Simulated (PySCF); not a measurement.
**NMR shielding calculation, with input and output: BSi4H11O3**

- system: BSi4H11O3
- method: GIAO PBE0/pcSseg-1 NMR shielding, non-relativistic, IEF-PCM acetonitrile (PySCF 2.14.0)

The geometry comes from this level: PBE0-D3(BJ)/def2-SVP. It belongs to a series of runs on one base structure; here: solvent acetonitrile. Figures and captions count atoms from 1; the log counts them from 0 in places.

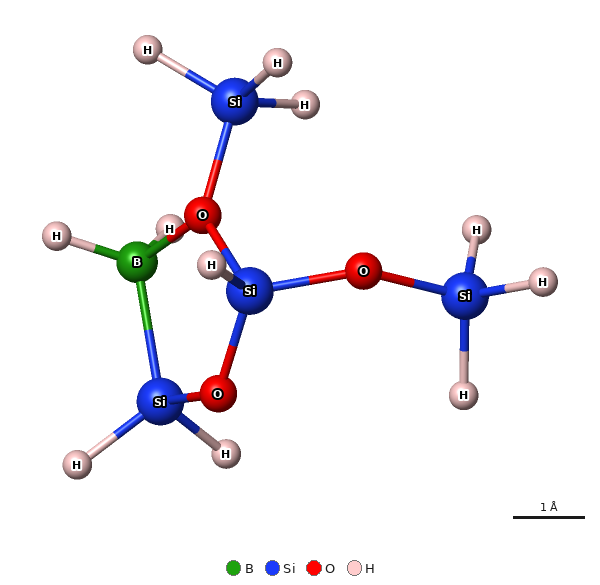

Fig. 1: The input geometry (ball-and-stick view, seen at a tilt).

## Input
```
{"job": {"kind": "nmr", "xc": "PBE0", "basis": "pcSseg-1", "solvent": "acetonitrile", "pop": false}, "charge": 0, "multiplicity": 1}
B     -1.930624     0.692969    -0.230938
Si    -2.050992    -1.236582    -0.840020
O     -0.839341    -1.921244     0.195453
Si     0.108198    -0.936312     1.063031
O     -0.560115     0.624863     0.710549
Si     0.169635     2.178169     0.832614
O      1.667426    -0.867649     0.580459
Si     2.686307    -0.993281    -0.740849
H     -2.819882     1.043794     0.522716
H     -1.654957     1.519838    -1.088278
H     -3.312414    -1.994141    -0.570232
H     -1.638453    -1.588242    -2.238169
H      0.071510    -1.144980     2.518806
H      1.220696     2.034273     1.879044
H     -0.880146     3.136218     1.250800
H      0.775418     2.522589    -0.477952
H      2.762216     0.336486    -1.413048
H      4.032091    -1.385016    -0.241932
H      2.163306    -2.014284    -1.691395
```

The first line tells a small driver script what to run in PySCF; the rest is the geometry in Å.

Run as:
```bash
OMP_NUM_THREADS=1 python <driver script> task.json out
```

## Log
```
coarse grid: 17664 points
cycle   1  E = -1414.2012347296  dE =  6.402e-01  |g| = 1.101e+00  |ddm| = 3.992e+00
cycle   2  E = -1413.8892166262  dE =  3.120e-01  |g| = 1.697e+00  |ddm| = 1.954e+00
cycle   3  E = -1414.4121193086  dE = -5.229e-01  |g| = 1.085e-01  |ddm| = 1.353e+00
cycle   4  E = -1414.4143782932  dE = -2.259e-03  |g| = 4.431e-02  |ddm| = 1.390e-01
cycle   5  E = -1414.4147270358  dE = -3.487e-04  |g| = 2.003e-02  |ddm| = 4.552e-02
cycle   6  E = -1414.4147992072  dE = -7.217e-05  |g| = 2.998e-03  |ddm| = 1.593e-02
cycle   7  E = -1414.4148010829  dE = -1.876e-06  |g| = 6.338e-04  |ddm| = 3.191e-03
final grid: 151632 points
cycle   8  E = -1414.4892092504  dE = -1.124e-05  |g| = 1.232e-02  |ddm| = 1.976e-02
cycle   9  E = -1414.4891762399  dE =  3.301e-05  |g| = 1.852e-02  |ddm| = 1.862e-02
cycle  10  E = -1414.4892349713  dE = -5.873e-05  |g| = 8.770e-04  |ddm| = 1.164e-02
cycle  11  E = -1414.4892351672  dE = -1.958e-07  |g| = 1.943e-04  |ddm| = 1.065e-03
cycle  12  E = -1414.4892351751  dE = -7.914e-09  |g| = 9.078e-05  |ddm| = 2.207e-04
cycle  13  E = -1414.4892351765  dE = -1.383e-09  |g| = 1.768e-05  |ddm| = 6.746e-05
cycle  14  E = -1414.4892351765  dE = -5.957e-11  |g| = 2.312e-06  |ddm| = 1.922e-05
```

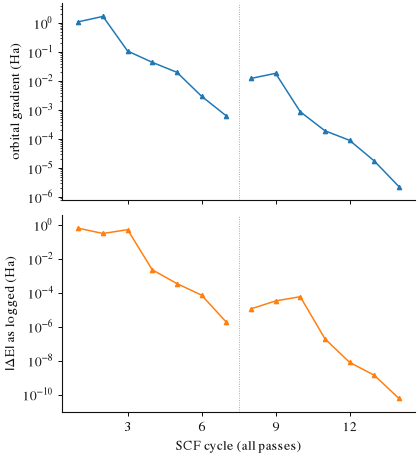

Fig. 2: Convergence of the self-consistent field: orbital gradient and size of the energy change against the SCF cycle. The dotted line marks the change from a coarse to the final integration grid. The first 7 cycles use a coarse grid, the final grid takes over at cycle 8, and the field converges after 14 cycles in all.

```
converged SCF energy = -1414.4892351765

GIAO shielding tensors (ppm)
atom      isotropic    diamagn.    paramagn.     s11        s22        s33       span
  0 B      107.886     193.507     -85.620     80.593     88.504    154.562     73.969
  1 Si     344.527     879.715    -535.188    279.321    331.017    423.243    143.922
  2 O      274.264     401.766    -127.503    229.700    284.811    308.280     78.580
  3 Si     400.691     882.484    -481.793    368.699    391.946    441.428     72.729
  4 O      305.817     409.879    -104.062    264.755    305.867    346.829     82.075
  5 Si     372.594     879.838    -507.243    322.048    351.072    444.663    122.615
  6 O      274.498     402.247    -127.749    252.315    274.953    296.227     43.912
  7 Si     385.486     879.153    -493.667    343.762    355.650    457.047    113.285
  8 H       27.965      30.940      -2.975     24.505     26.403     32.987      8.482
  9 H       27.911      32.073      -4.162     24.564     26.506     32.662      8.098
 10 H       26.071      28.654      -2.584     22.897     24.075     31.239      8.342
 11 H       26.023      30.068      -4.045     22.941     24.179     30.949      8.008
 12 H       26.632      29.168      -2.536     23.077     23.390     33.428     10.352
 13 H       26.108      29.578      -3.471     22.330     25.048     30.945      8.615
 14 H       26.183      28.688      -2.505     22.630     24.560     31.360      8.730
 15 H       26.219      30.771      -4.552     23.026     24.926     30.706      7.680
 16 H       26.116      30.482      -4.366     22.297     25.552     30.500      8.203
 17 H       26.240      27.548      -1.308     22.777     24.202     31.741      8.964
 18 H       26.090      29.459      -3.369     22.420     25.201     30.649      8.229
```

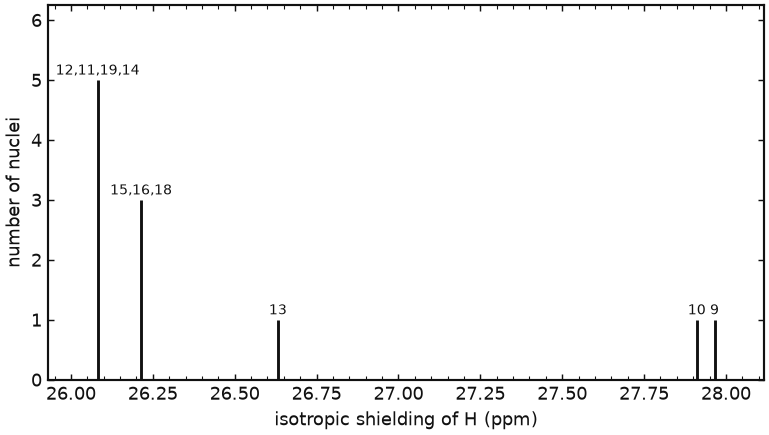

Fig. 3: Isotropic shieldings of the hydrogen nuclei in this fixed geometry, labelled by atom number; shielding grows to the right, so chemical shift grows to the left. The least shielded is H12 (26.0 ppm), the most shielded H9 (28.0 ppm).

## Results in brief

| quantity | value |
| --- | --- |
| outcome | converged |
| total energy | −1414.489235 hartree |
| HOMO | −7.46 eV |
| LUMO | −0.56 eV |
| dipole moment | 4.24 D |
| isotropic shielding, B | 107.9 ppm |
| isotropic shielding, Si | 344.5 to 400.7 ppm |
| isotropic shielding, O | 274.3 to 305.8 ppm |
| isotropic shielding, H | 26.0 to 28.0 ppm |
| hardware | 1 CPU thread, shared host |
| wall time | 1.7 min |
| peak memory | 1.1 GiB |

Hardware: one thread of Intel Xeon at 2.5 GHz. The machine was shared with other jobs.
